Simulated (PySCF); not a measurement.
**C₃H₇NOSi: density, localisation and related maps**

The calculation's input:

```
{"job": {"kind": "uv", "xc": "CAM-B3LYP", "basis": "def2-SVPD", "nstates": 8, "ntriplets": 3}, "charge": 0, "multiplicity": 1}
O     -2.487673     0.828623     0.208126
Si    -1.032781     0.615416    -0.489479
C      0.528980     1.227286     0.354431
C      1.402701     0.236316     0.469532
C      0.962960    -1.102245    -0.035533
N     -0.440323    -0.996484    -0.361701
H     -2.651186     0.529803     1.099298
H     -1.308885     1.167422    -1.811292
H      0.754713     2.229426     0.678669
H      2.393708     0.316753     0.893612
H      1.122629    -1.875669     0.728984
H      1.568790    -1.380058    -0.911700
H     -0.818020    -1.796103    -0.840676
```

Launched as:

```sh
OMP_NUM_THREADS=1 python probes_run.py task.json out
```

Geometry: GFN2-xTB.

Method: PySCF, CAM-B3LYP/def2-SVPD, SCF density, gas phase.

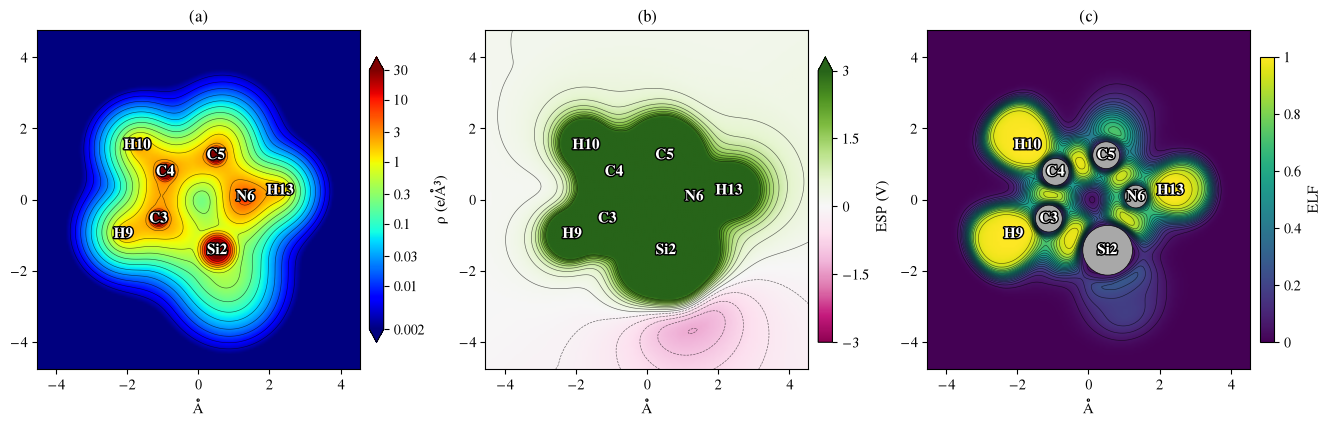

Figure 1. (a) total electron density; (b) molecular electrostatic potential; (c) electron localisation function on the plane of atoms C3, C4 and C5. Grey discs cover the atomic cores in the ELF map.

What does the map show?

Answer. The section cuts through Si, C, N and H sites. C–C (1.33 Å): ρ at the midpoint is about 2.3 e/Å³; the ELF peaks at about 0.90 between the atoms; a multiple bond. C–N (1.44 Å): ρ at the midpoint is about 1.9 e/Å³; the ELF peaks at about 0.95 between the atoms, as expected for a shared electron pair. Si–N (1.72 Å): ρ at the midpoint is about 1.1 e/Å³; the ELF peaks at about 0.90 between the atoms; a shared but strongly polarised pair. C–Si (1.88 Å): ρ at the midpoint is about 0.97 e/Å³; the ELF peaks at about 0.95 between the atoms (a shared electron pair). C–C (1.50 Å): ρ is about 1.8 e/Å³ halfway; the ELF peaks at about 0.95 between the atoms: a shared electron pair. In this plane, outside the dense part of the molecule, the potential is most negative (−1.3 V) near O1, which lies off the plane.

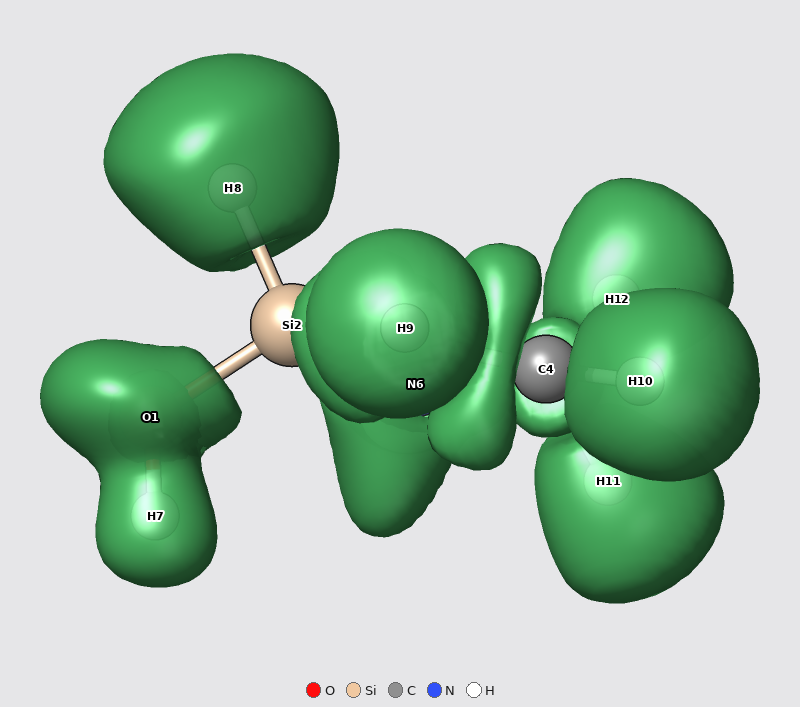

Figure 2. Isosurface of the ELF at 0.75 (green), seen from one side. Core shells and regions of very low density are left out.

Where are the electrons localised?

Answer. The surface consists of two regions between bonded C–C atoms (shared pairs), one region between bonded C–Si atoms (shared pairs), five regions around hydrogen nuclei, one joined region spread over several atoms (H, N), in which their bonds and any lone pairs are merged and one joined region spread over several atoms (H, O), in which their bonds and any lone pairs are merged.

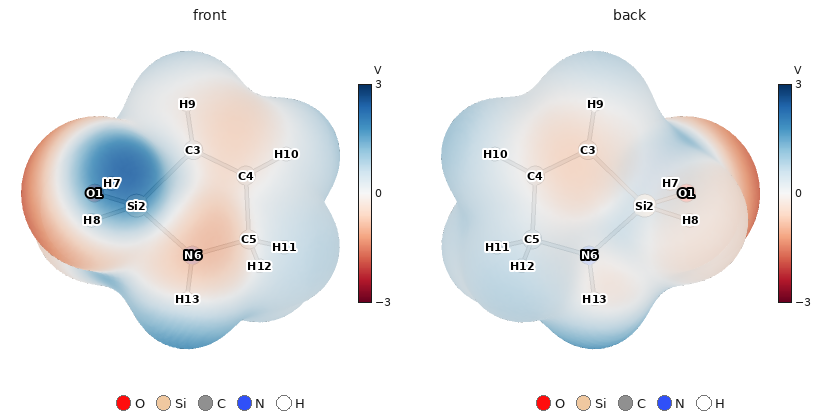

Figure 3. The electrostatic potential painted on the density surface at 0.002 e/bohr³, seen from the front and from behind; the colour scale runs from red (negative) to blue (positive).

Describe the electrostatic potential map.

Answer. The most negative region (about −1.5 V) lies over O1, the most positive (about +2.3 V) over H7. O1 is a likely acceptor of a hydrogen bond.

How polar is the molecule by this calculation?

Answer. Its dipole moment is 2.07 D.

The TDDFT CAM-B3LYP/def2-SVPD run behind this (13 atoms in its input) took 38 s (wall time) on one thread of Arm Neoverse V1, with a peak memory of 0.77 GiB. The host was shared with other jobs.
